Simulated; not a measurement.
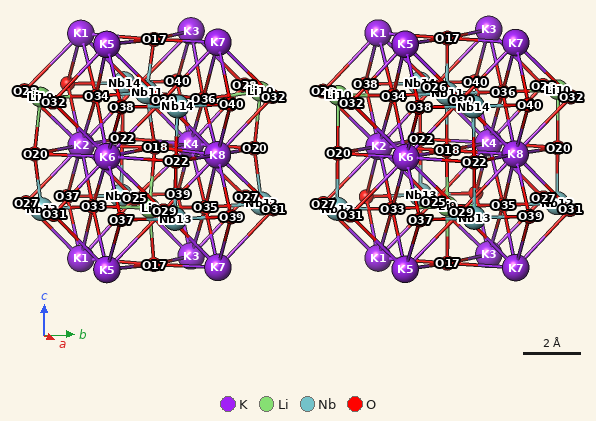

Two geometries of a defect cell of composition K8Li2Nb6O24, drawn at one scale. One is the start of a relaxation, the other its converged end. The picture is a ball-and-stick view of the atoms within 5.0 Å of the atom that moves most (axes of the cell of the calculation (origin shifted)), seen slightly off an axis.

These are results of DFT, PBEsol, PAW, plane waves, not measurements. Set-up: plane-wave cutoff 420 eV; k-point mesh 1 × 1 × 1; mesh shifted by (0.25, 0.25, 0.25); collinear spin; atoms relaxed in a fixed cell; force threshold 0.03 eV/Å; at most 80 steps.

Which geometry has the lower energy?

The left one is the relaxed one. The atoms of the start lie slightly off their symmetric places, so part of the fall in energy undoes that. After 12 geometry steps the energy has fallen by 0.937 eV per cell of the calculation. The largest force component goes from 1.6 to 0.03 eV/Å. The atom that moves furthest is O18 (0.26 Å roughly along [−1 3 1]). By element the largest moves are O 0.26 Å, K 0.13 Å, Nb 0.10 Å, Li 0.07 Å. The cell doesn't change. Some distances before and after: K4–O18 2.819 → 2.625 Å, K6–O18 2.780 → 2.958 Å, K7–O36 2.789 → 2.964 Å, K2–Nb13 3.411 → 3.579 Å. Bond angles that change, for instance: O18–Nb11–O36 89.3° → 72.5°, O17–Nb11–O18 176.6° → 162.0°, Li9–O18–Nb11 178.1° → 164.7°.

Limits of the set-up: the periodic images lie only 8.0 Å apart, so the values are limited by the cell's size.

Run time: the PBEsol relaxation behind this (40 atoms in its input) needed 93 s (wall time) on 7 threads of Arm Neoverse V2. The command was `dft run in.yaml --threads 7 --pin off --max-ram 13300MiB --runs-dir r --events-out ev --progress --plain`. The host was shared with other jobs. The program was a development build.
